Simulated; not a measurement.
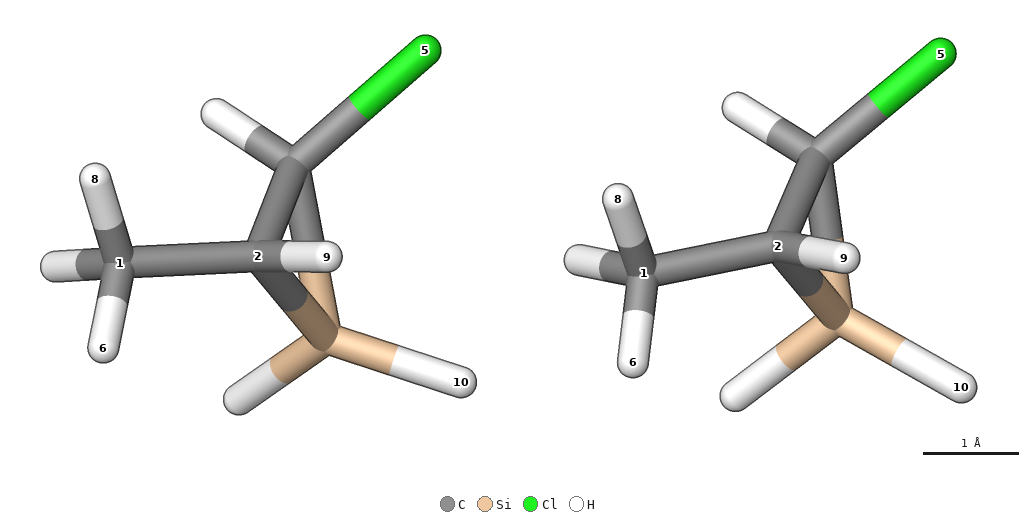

Two geometries of C3H7ClSi, drawn at one scale. One is the start of a relaxation, the other its converged end. Style: stick. Shown at a tilt.

The calculation used RKS r2SCAN/6-31G. Settings: no spin polarisation; force threshold 0.02 eV/Å; at most 40 steps.

> Which one is relaxed?

The left one is the relaxed one. The run prepares the start of a later molecular dynamics calculation, from a guessed geometry. The energy falls by 1.011 eV in 6 accepted moves (7 points after the start). The largest force component goes from 3.5 to 0.014 eV/Å. The line search rejected the trial step at point 4 of the run, counted from 0. The atom that moves furthest after the best rigid fit is an H atom (0.42 Å). Largest moves by element: H 0.42 Å, Si 0.22 Å, C 0.18 Å, Cl 0.14 Å. Some distances before and after: C–Cl 1.716 → 1.865 Å, C–Si 1.765 → 1.909 Å, C–Si 1.858 → 1.936 Å, H–Si 1.529 → 1.489 Å. Bond angles that change, for instance: C–Si–H 108.7° → 120.0°, C–Si–H 106.9° → 118.1°, C–C–Si 116.0° → 124.7°. The run took 54 s on 2 threads of Arm Neoverse N1, with other jobs on the host, peak memory 0.17 GiB.

Limits of the set-up: the basis has no polarisation functions, which atoms past neon need.
